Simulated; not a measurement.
# Molecular dynamics of AlH₄ClO₂ (part 1 of 3)

System: AlH₄ClO₂.
Method: RKS r2SCAN/def2-mTZVP.

It belongs to a series of runs on one base structure; here: dynamics from the highest image of the converged band.

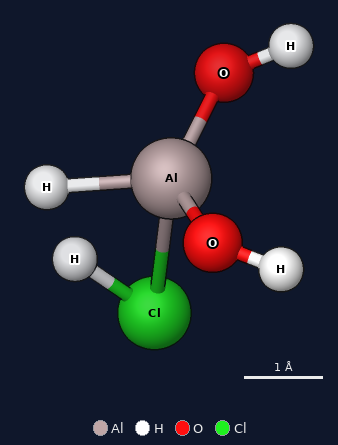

Fig. 1: The starting structure (ball-and-stick view, seen at a tilt). Sticks mark near contacts.

### Input file
```yaml
crystal:
  periodic: [false, false, false]
  atoms:
    - { symbol: Al, position_ang: [0.105135, -0.117685, 0.10774] }
    - { symbol: H, position_ang: [0.37538, -0.673275, 1.613457] }
    - { symbol: O, position_ang: [1.534533, 0.277338, -0.716212] }
    - { symbol: H, position_ang: [1.58046, 0.390874, -1.669999] }
    - { symbol: O, position_ang: [-1.380219, -0.614796, -0.536682] }
    - { symbol: H, position_ang: [-1.884726, -0.17361, -1.224765] }
    - { symbol: Cl, position_ang: [-0.396384, 1.889787, 1.593707] }
    - { symbol: H, position_ang: [0.01582, 0.603167, 1.984352] }
basis:
  gaussian: { orbitals: def2-mTZVP }
hamiltonian:
  xc: r2scan
md:
  timestep: 0.5
  n_steps: 200
  ensemble: nve
  temperature: 100.0
  initial_velocities: maxwell_boltzmann
  seed: 3477
```

Command:
```bash
dft run input.yaml --threads 4 --pin off --max-ram 5120MiB --backend cpu --events-out ev --progress --plain --runs-dir out
```

### Log
```
Engine: dft, aarch64-unknown-linux-gnu
Functional definition: r2SCAN
  parameter k0 = 0.174
  parameter k1 = 0.065
  parameter a1 = 4.9479
  exchange = r2scan_x(k0 = k0, k1 = k1, a1 = a1)
  correlation = r2scan_c
940 factors; their error is unknown
mean field evaluation 1: about -23267.7132 eV, gradient 8.7e1 eV
mean field evaluation 2: about -23204.0936 eV, gradient 1.9e2 eV
mean field evaluation 4: about -23279.6566 eV, gradient 1.3e1 eV
mean field evaluation 8: about -23279.9427 eV, gradient 9.8e-2 eV
mean field evaluation 16: about -23279.9174 eV, gradient 1.6e-5 eV
mean field -23279.91741615 eV, -855.5211853488 hartree, gradient 1.6e-5 eV, S^2 0.000000; 0 other end points of the search recorded, 0 dependent functions left out
the calculation of the forces begins
reference -23279.91742885 eV, -855.5211858154 hartree; 25, 25 occupied and 79, 79 virtual orbitals, 940 factors
md step     0: t =     0.00 fs  T =   100.0 K  F+E_penalty+E_count = -23279.91741615 eV  E_kin = 0.077556 eV  conserved = -23279.83986015 eV  (28 SCF iters)
these checks for a lower state are left out or cut short: starts, cluster_reference, orbital_swaps, neighbouring_geometries, increment
940 factors; their error is unknown
mean field -23279.91678443 eV, -855.5211621333 hartree, gradient 1.1e-5 eV, S^2 0.000000; 0 other end points of the search recorded, 0 dependent functions left out
the calculation of the forces begins
reference -23279.91679713 eV, -855.5211626003 hartree; 25, 25 occupied and 79, 79 virtual orbitals, 940 factors
md step     1: t =     0.50 fs  T =    99.2 K  F+E_penalty+E_count = -23279.91678443 eV  E_kin = 0.076930 eV  conserved = -23279.83985479 eV  (32 SCF iters)
[... from here on the SCF iterations and repeated set-up lines of each step are left out, up to the last step ...]
md step     2: t =     1.00 fs  T =    97.2 K  F+E_penalty+E_count = -23279.91519283 eV  E_kin = 0.075361 eV  conserved = -23279.83983146 eV  (32 SCF iters)
md step     3: t =     1.50 fs  T =    94.4 K  F+E_penalty+E_count = -23279.91302222 eV  E_kin = 0.073221 eV  conserved = -23279.83980111 eV  (31 SCF iters)
md step     4: t =     2.00 fs  T =    91.5 K  F+E_penalty+E_count = -23279.91076029 eV  E_kin = 0.070983 eV  conserved = -23279.83977699 eV  (32 SCF iters)
md step     5: t =     2.50 fs  T =    89.0 K  F+E_penalty+E_count = -23279.90879397 eV  E_kin = 0.069025 eV  conserved = -23279.83976860 eV  (31 SCF iters)
md step     6: t =     3.00 fs  T =    87.0 K  F+E_penalty+E_count = -23279.90725875 eV  E_kin = 0.067481 eV  conserved = -23279.83977795 eV  (31 SCF iters)
md step     7: t =     3.50 fs  T =    85.4 K  F+E_penalty+E_count = -23279.90600667 eV  E_kin = 0.066208 eV  conserved = -23279.83979892 eV  (32 SCF iters)
md step     8: t =     4.00 fs  T =    83.7 K  F+E_penalty+E_count = -23279.90470473 eV  E_kin = 0.064885 eV  conserved = -23279.83981951 eV  (31 SCF iters)
md step     9: t =     4.50 fs  T =    81.5 K  F+E_penalty+E_count = -23279.90302306 eV  E_kin = 0.063196 eV  conserved = -23279.83982751 eV  (31 SCF iters)
md step    10: t =     5.00 fs  T =    78.7 K  F+E_penalty+E_count = -23279.90082566 eV  E_kin = 0.061009 eV  conserved = -23279.83981682 eV  (31 SCF iters)
md step    11: t =     5.50 fs  T =    75.4 K  F+E_penalty+E_count = -23279.89826423 eV  E_kin = 0.058473 eV  conserved = -23279.83979172 eV  (31 SCF iters)
md step    12: t =     6.00 fs  T =    72.1 K  F+E_penalty+E_count = -23279.89571210 eV  E_kin = 0.055947 eV  conserved = -23279.83976556 eV  (30 SCF iters)
md step    13: t =     6.50 fs  T =    69.4 K  F+E_penalty+E_count = -23279.89356039 eV  E_kin = 0.053807 eV  conserved = -23279.83975350 eV  (30 SCF iters)
md step    14: t =     7.00 fs  T =    67.3 K  F+E_penalty+E_count = -23279.89198832 eV  E_kin = 0.052225 eV  conserved = -23279.83976302 eV  (31 SCF iters)
md step    15: t =     7.50 fs  T =    65.8 K  F+E_penalty+E_count = -23279.89084910 eV  E_kin = 0.051060 eV  conserved = -23279.83978908 eV  (31 SCF iters)
md step    16: t =     8.00 fs  T =    64.4 K  F+E_penalty+E_count = -23279.88974584 eV  E_kin = 0.049929 eV  conserved = -23279.83981718 eV  (30 SCF iters)
md step    17: t =     8.50 fs  T =    62.4 K  F+E_penalty+E_count = -23279.88825232 eV  E_kin = 0.048420 eV  conserved = -23279.83983206 eV  (32 SCF iters)
md step    18: t =     9.00 fs  T =    59.7 K  F+E_penalty+E_count = -23279.88614633 eV  E_kin = 0.046320 eV  conserved = -23279.83982612 eV  (29 SCF iters)
md step    19: t =     9.50 fs  T =    56.4 K  F+E_penalty+E_count = -23279.88352721 eV  E_kin = 0.043725 eV  conserved = -23279.83980259 eV  (31 SCF iters)
md step    20: t =    10.00 fs  T =    52.9 K  F+E_penalty+E_count = -23279.88076694 eV  E_kin = 0.040994 eV  conserved = -23279.83977287 eV  (32 SCF iters)
md step    21: t =    10.50 fs  T =    49.7 K  F+E_penalty+E_count = -23279.87833404 eV  E_kin = 0.038584 eV  conserved = -23279.83975037 eV  (31 SCF iters)
md step    22: t =    11.00 fs  T =    47.5 K  F+E_penalty+E_count = -23279.87658374 eV  E_kin = 0.036839 eV  conserved = -23279.83974444 eV  (31 SCF iters)
md step    23: t =    11.50 fs  T =    46.2 K  F+E_penalty+E_count = -23279.87561018 eV  E_kin = 0.035853 eV  conserved = -23279.83975675 eV  (31 SCF iters)
md step    24: t =    12.00 fs  T =    45.7 K  F+E_penalty+E_count = -23279.87522226 eV  E_kin = 0.035442 eV  conserved = -23279.83978027 eV  (31 SCF iters)
md step    25: t =    12.50 fs  T =    45.5 K  F+E_penalty+E_count = -23279.87505380 eV  E_kin = 0.035251 eV  conserved = -23279.83980250 eV  (31 SCF iters)
md step    26: t =    13.00 fs  T =    45.1 K  F+E_penalty+E_count = -23279.87475942 eV  E_kin = 0.034948 eV  conserved = -23279.83981101 eV  (31 SCF iters)
md step    27: t =    13.50 fs  T =    44.4 K  F+E_penalty+E_count = -23279.87420560 eV  E_kin = 0.034405 eV  conserved = -23279.83980035 eV  (32 SCF iters)
md step    28: t =    14.00 fs  T =    43.6 K  F+E_penalty+E_count = -23279.87355336 eV  E_kin = 0.033778 eV  conserved = -23279.83977579 eV  (31 SCF iters)
md step    29: t =    14.50 fs  T =    43.1 K  F+E_penalty+E_count = -23279.87317473 eV  E_kin = 0.033423 eV  conserved = -23279.83975171 eV  (31 SCF iters)
md step    30: t =    15.00 fs  T =    43.4 K  F+E_penalty+E_count = -23279.87343365 eV  E_kin = 0.033690 eV  conserved = -23279.83974327 eV  (31 SCF iters)
md step    31: t =    15.50 fs  T =    44.7 K  F+E_penalty+E_count = -23279.87445474 eV  E_kin = 0.034698 eV  conserved = -23279.83975718 eV  (30 SCF iters)
md step    32: t =    16.00 fs  T =    46.7 K  F+E_penalty+E_count = -23279.87602177 eV  E_kin = 0.036235 eV  conserved = -23279.83978723 eV  (31 SCF iters)
md step    33: t =    16.50 fs  T =    48.8 K  F+E_penalty+E_count = -23279.87767240 eV  E_kin = 0.037854 eV  conserved = -23279.83981813 eV  (31 SCF iters)
md step    34: t =    17.00 fs  T =    50.4 K  F+E_penalty+E_count = -23279.87893124 eV  E_kin = 0.039096 eV  conserved = -23279.83983485 eV  (30 SCF iters)
md step    35: t =    17.50 fs  T =    51.2 K  F+E_penalty+E_count = -23279.87954219 eV  E_kin = 0.039712 eV  conserved = -23279.83983061 eV  (31 SCF iters)
md step    36: t =    18.00 fs  T =    51.3 K  F+E_penalty+E_count = -23279.87957544 eV  E_kin = 0.039766 eV  conserved = -23279.83980923 eV  (31 SCF iters)
md step    37: t =    18.50 fs  T =    51.0 K  F+E_penalty+E_count = -23279.87936850 eV  E_kin = 0.039586 eV  conserved = -23279.83978222 eV  (29 SCF iters)
md step    38: t =    19.00 fs  T =    51.0 K  F+E_penalty+E_count = -23279.87934727 eV  E_kin = 0.039585 eV  conserved = -23279.83976269 eV  (31 SCF iters)
md step    39: t =    19.50 fs  T =    51.7 K  F+E_penalty+E_count = -23279.87982175 eV  E_kin = 0.040063 eV  conserved = -23279.83975915 eV  (31 SCF iters)
md step    40: t =    20.00 fs  T =    53.0 K  F+E_penalty+E_count = -23279.88085002 eV  E_kin = 0.041078 eV  conserved = -23279.83977239 eV  (32 SCF iters)
md step    41: t =    20.50 fs  T =    54.7 K  F+E_penalty+E_count = -23279.88222565 eV  E_kin = 0.042431 eV  conserved = -23279.83979503 eV  (31 SCF iters)
md step    42: t =    21.00 fs  T =    56.4 K  F+E_penalty+E_count = -23279.88359304 eV  E_kin = 0.043778 eV  conserved = -23279.83981478 eV  (31 SCF iters)
md step    43: t =    21.50 fs  T =    57.8 K  F+E_penalty+E_count = -23279.88463932 eV  E_kin = 0.044819 eV  conserved = -23279.83982019 eV  (31 SCF iters)
md step    44: t =    22.00 fs  T =    58.6 K  F+E_penalty+E_count = -23279.88527135 eV  E_kin = 0.045464 eV  conserved = -23279.83980703 eV  (30 SCF iters)
md step    45: t =    22.50 fs  T =    59.2 K  F+E_penalty+E_count = -23279.88568086 eV  E_kin = 0.045899 eV  conserved = -23279.83978148 eV  (31 SCF iters)
md step    46: t =    23.00 fs  T =    59.9 K  F+E_penalty+E_count = -23279.88624905 eV  E_kin = 0.046491 eV  conserved = -23279.83975775 eV  (31 SCF iters)
md step    47: t =    23.50 fs  T =    61.4 K  F+E_penalty+E_count = -23279.88733104 eV  E_kin = 0.047581 eV  conserved = -23279.83974996 eV  (31 SCF iters)
md step    48: t =    24.00 fs  T =    63.5 K  F+E_penalty+E_count = -23279.88904208 eV  E_kin = 0.049279 eV  conserved = -23279.83976349 eV  (31 SCF iters)
md step    49: t =    24.50 fs  T =    66.3 K  F+E_penalty+E_count = -23279.89117721 eV  E_kin = 0.051386 eV  conserved = -23279.83979154 eV  (31 SCF iters)
md step    50: t =    25.00 fs  T =    69.0 K  F+E_penalty+E_count = -23279.89331520 eV  E_kin = 0.053496 eV  conserved = -23279.83981922 eV  (30 SCF iters)
md step    51: t =    25.50 fs  T =    71.2 K  F+E_penalty+E_count = -23279.89504324 eV  E_kin = 0.055210 eV  conserved = -23279.83983276 eV  (32 SCF iters)
md step    52: t =    26.00 fs  T =    72.6 K  F+E_penalty+E_count = -23279.89616845 eV  E_kin = 0.056342 eV  conserved = -23279.83982645 eV  (31 SCF iters)
md step    53: t =    26.50 fs  T =    73.5 K  F+E_penalty+E_count = -23279.89680635 eV  E_kin = 0.057002 eV  conserved = -23279.83980447 eV  (32 SCF iters)
md step    54: t =    27.00 fs  T =    74.2 K  F+E_penalty+E_count = -23279.89731481 eV  E_kin = 0.057537 eV  conserved = -23279.83977800 eV  (30 SCF iters)
md step    55: t =    27.50 fs  T =    75.3 K  F+E_penalty+E_count = -23279.89812092 eV  E_kin = 0.058362 eV  conserved = -23279.83975906 eV  (30 SCF iters)
md step    56: t =    28.00 fs  T =    77.1 K  F+E_penalty+E_count = -23279.89953047 eV  E_kin = 0.059775 eV  conserved = -23279.83975552 eV  (29 SCF iters)
md step    57: t =    28.50 fs  T =    79.7 K  F+E_penalty+E_count = -23279.90160340 eV  E_kin = 0.061835 eV  conserved = -23279.83976794 eV  (31 SCF iters)
md step    58: t =    29.00 fs  T =    83.0 K  F+E_penalty+E_count = -23279.90414564 eV  E_kin = 0.064357 eV  conserved = -23279.83978907 eV  (31 SCF iters)
md step    59: t =    29.50 fs  T =    86.4 K  F+E_penalty+E_count = -23279.90682119 eV  E_kin = 0.067014 eV  conserved = -23279.83980728 eV  (31 SCF iters)
md step    60: t =    30.00 fs  T =    89.6 K  F+E_penalty+E_count = -23279.90933567 eV  E_kin = 0.069524 eV  conserved = -23279.83981150 eV  (31 SCF iters)
md step    61: t =    30.50 fs  T =    92.6 K  F+E_penalty+E_count = -23279.91160916 eV  E_kin = 0.071812 eV  conserved = -23279.83979710 eV  (31 SCF iters)
md step    62: t =    31.00 fs  T =    95.5 K  F+E_penalty+E_count = -23279.91384818 eV  E_kin = 0.074079 eV  conserved = -23279.83976909 eV  (31 SCF iters)
md step    63: t =    31.50 fs  T =    98.9 K  F+E_penalty+E_count = -23279.91646861 eV  E_kin = 0.076728 eV  conserved = -23279.83974047 eV  (31 SCF iters)
md step    64: t =    32.00 fs  T =   103.4 K  F+E_penalty+E_count = -23279.91989895 eV  E_kin = 0.080174 eV  conserved = -23279.83972494 eV  (31 SCF iters)
md step    65: t =    32.50 fs  T =   109.1 K  F+E_penalty+E_count = -23279.92437144 eV  E_kin = 0.084642 eV  conserved = -23279.83972910 eV  (31 SCF iters)
md step    66: t =    33.00 fs  T =   116.1 K  F+E_penalty+E_count = -23279.92982204 eV  E_kin = 0.090074 eV  conserved = -23279.83974844 eV  (31 SCF iters)
md step    67: t =    33.50 fs  T =   124.0 K  F+E_penalty+E_count = -23279.93595850 eV  E_kin = 0.096188 eV  conserved = -23279.83977060 eV  (31 SCF iters)
md step    68: t =    34.00 fs  T =   132.4 K  F+E_penalty+E_count = -23279.94245050 eV  E_kin = 0.102668 eV  conserved = -23279.83978267 eV  (31 SCF iters)
md step    69: t =    34.50 fs  T =   141.0 K  F+E_penalty+E_count = -23279.94912869 eV  E_kin = 0.109350 eV  conserved = -23279.83977837 eV  (32 SCF iters)
md step    70: t =    35.00 fs  T =   150.0 K  F+E_penalty+E_count = -23279.95608424 eV  E_kin = 0.116324 eV  conserved = -23279.83976068 eV  (32 SCF iters)
md step    71: t =    35.50 fs  T =   159.7 K  F+E_penalty+E_count = -23279.96362699 eV  E_kin = 0.123887 eV  conserved = -23279.83973949 eV  (32 SCF iters)
md step    72: t =    36.00 fs  T =   170.7 K  F+E_penalty+E_count = -23279.97213472 eV  E_kin = 0.132408 eV  conserved = -23279.83972676 eV  (30 SCF iters)
md step    73: t =    36.50 fs  T =   183.3 K  F+E_penalty+E_count = -23279.98187038 eV  E_kin = 0.142139 eV  conserved = -23279.83973097 eV  (30 SCF iters)
md step    74: t =    37.00 fs  T =   197.4 K  F+E_penalty+E_count = -23279.99285203 eV  E_kin = 0.153099 eV  conserved = -23279.83975336 eV  (30 SCF iters)
md step    75: t =    37.50 fs  T =   212.8 K  F+E_penalty+E_count = -23280.00483668 eV  E_kin = 0.165050 eV  conserved = -23279.83978662 eV  (28 SCF iters)
md step    76: t =    38.00 fs  T =   229.0 K  F+E_penalty+E_count = -23280.01743852 eV  E_kin = 0.177622 eV  conserved = -23279.83981613 eV  (30 SCF iters)
md step    77: t =    38.50 fs  T =   245.7 K  F+E_penalty+E_count = -23280.03035563 eV  E_kin = 0.190531 eV  conserved = -23279.83982467 eV  (30 SCF iters)
md step    78: t =    39.00 fs  T =   262.8 K  F+E_penalty+E_count = -23280.04362818 eV  E_kin = 0.203828 eV  conserved = -23279.83979971 eV  (30 SCF iters)
md step    79: t =    39.50 fs  T =   281.2 K  F+E_penalty+E_count = -23280.05781645 eV  E_kin = 0.218076 eV  conserved = -23279.83974063 eV  (30 SCF iters)
md step    80: t =    40.00 fs  T =   302.1 K  F+E_penalty+E_count = -23280.07398729 eV  E_kin = 0.234324 eV  conserved = -23279.83966298 eV  (31 SCF iters)
md step    81: t =    40.50 fs  T =   327.3 K  F+E_penalty+E_count = -23280.09345329 eV  E_kin = 0.253858 eV  conserved = -23279.83959575 eV  (31 SCF iters)
md step    82: t =    41.00 fs  T =   358.1 K  F+E_penalty+E_count = -23280.11731694 eV  E_kin = 0.277747 eV  conserved = -23279.83956991 eV  (30 SCF iters)
md step    83: t =    41.50 fs  T =   395.1 K  F+E_penalty+E_count = -23280.14599609 eV  E_kin = 0.306393 eV  conserved = -23279.83960358 eV  (30 SCF iters)
md step    84: t =    42.00 fs  T =   437.5 K  F+E_penalty+E_count = -23280.17896288 eV  E_kin = 0.339273 eV  conserved = -23279.83968990 eV  (31 SCF iters)
md step    85: t =    42.50 fs  T =   483.6 K  F+E_penalty+E_count = -23280.21486480 eV  E_kin = 0.375067 eV  conserved = -23279.83979821 eV  (31 SCF iters)
md step    86: t =    43.00 fs  T =   531.4 K  F+E_penalty+E_count = -23280.25200557 eV  E_kin = 0.412117 eV  conserved = -23279.83988833 eV  (32 SCF iters)
md step    87: t =    43.50 fs  T =   579.0 K  F+E_penalty+E_count = -23280.28896771 eV  E_kin = 0.449038 eV  conserved = -23279.83992938 eV  (32 SCF iters)
md step    88: t =    44.00 fs  T =   625.6 K  F+E_penalty+E_count = -23280.32509299 eV  E_kin = 0.485181 eV  conserved = -23279.83991183 eV  (29 SCF iters)
md step    89: t =    44.50 fs  T =   671.5 K  F+E_penalty+E_count = -23280.36063520 eV  E_kin = 0.520787 eV  conserved = -23279.83984819 eV  (30 SCF iters)
md step    90: t =    45.00 fs  T =   717.9 K  F+E_penalty+E_count = -23280.39657304 eV  E_kin = 0.556809 eV  conserved = -23279.83976453 eV  (31 SCF iters)
md step    91: t =    45.50 fs  T =   766.6 K  F+E_penalty+E_count = -23280.43420600 eV  E_kin = 0.594516 eV  conserved = -23279.83969048 eV  (30 SCF iters)
md step    92: t =    46.00 fs  T =   818.8 K  F+E_penalty+E_count = -23280.47469025 eV  E_kin = 0.635038 eV  conserved = -23279.83965179 eV  (31 SCF iters)
md step    93: t =    46.50 fs  T =   875.4 K  F+E_penalty+E_count = -23280.51863167 eV  E_kin = 0.678963 eV  conserved = -23279.83966819 eV  (31 SCF iters)
md step    94: t =    47.00 fs  T =   936.2 K  F+E_penalty+E_count = -23280.56579178 eV  E_kin = 0.726042 eV  conserved = -23279.83974965 eV  (28 SCF iters)
md step    95: t =    47.50 fs  T =   999.4 K  F+E_penalty+E_count = -23280.61496149 eV  E_kin = 0.775071 eV  conserved = -23279.83989055 eV  (31 SCF iters)
md step    96: t =    48.00 fs  T =  1062.5 K  F+E_penalty+E_count = -23280.66408852 eV  E_kin = 0.824027 eV  conserved = -23279.84006163 eV  (30 SCF iters)
md step    97: t =    48.50 fs  T =  1122.5 K  F+E_penalty+E_count = -23280.71078265 eV  E_kin = 0.870584 eV  conserved = -23279.84019877 eV  (31 SCF iters)
md step    98: t =    49.00 fs  T =  1177.3 K  F+E_penalty+E_count = -23280.75330685 eV  E_kin = 0.913088 eV  conserved = -23279.84021865 eV  (31 SCF iters)
md step    99: t =    49.50 fs  T =  1227.1 K  F+E_penalty+E_count = -23280.79176731 eV  E_kin = 0.951685 eV  conserved = -23279.84008191 eV  (31 SCF iters)
md step   100: t =    50.00 fs  T =  1274.9 K  F+E_penalty+E_count = -23280.82862722 eV  E_kin = 0.988781 eV  conserved = -23279.83984632 eV  (29 SCF iters)
md step   101: t =    50.50 fs  T =  1325.5 K  F+E_penalty+E_count = -23280.86765600 eV  E_kin = 1.027967 eV  conserved = -23279.83968866 eV  (30 SCF iters)
md step   102: t =    51.00 fs  T =  1381.6 K  F+E_penalty+E_count = -23280.91126402 eV  E_kin = 1.071494 eV  conserved = -23279.83976963 eV  (30 SCF iters)
md step   103: t =    51.50 fs  T =  1441.7 K  F+E_penalty+E_count = -23280.95821533 eV  E_kin = 1.118156 eV  conserved = -23279.84005930 eV  (32 SCF iters)
md step   104: t =    52.00 fs  T =  1500.5 K  F+E_penalty+E_count = -23281.00411323 eV  E_kin = 1.163758 eV  conserved = -23279.84035521 eV  (31 SCF iters)
md step   105: t =    52.50 fs  T =  1552.3 K  F+E_penalty+E_count = -23281.04439563 eV  E_kin = 1.203925 eV  conserved = -23279.84047028 eV  (32 SCF iters)
md step   106: t =    53.00 fs  T =  1594.7 K  F+E_penalty+E_count = -23281.07718452 eV  E_kin = 1.236821 eV  conserved = -23279.84036376 eV  (31 SCF iters)
md step   107: t =    53.50 fs  T =  1629.6 K  F+E_penalty+E_count = -23281.10399004 eV  E_kin = 1.263863 eV  conserved = -23279.84012754 eV  (31 SCF iters)
md step   108: t =    54.00 fs  T =  1661.4 K  F+E_penalty+E_count = -23281.12838105 eV  E_kin = 1.288484 eV  conserved = -23279.83989682 eV  (30 SCF iters)
```

Run time: the r2SCAN/def2-mTZVP dynamics run behind this (8 atoms in its input) took 5.1 min on 4 threads of Arm Neoverse V2, with a peak memory of 0.17 GiB. The host was shared with other jobs. The program was a development build.
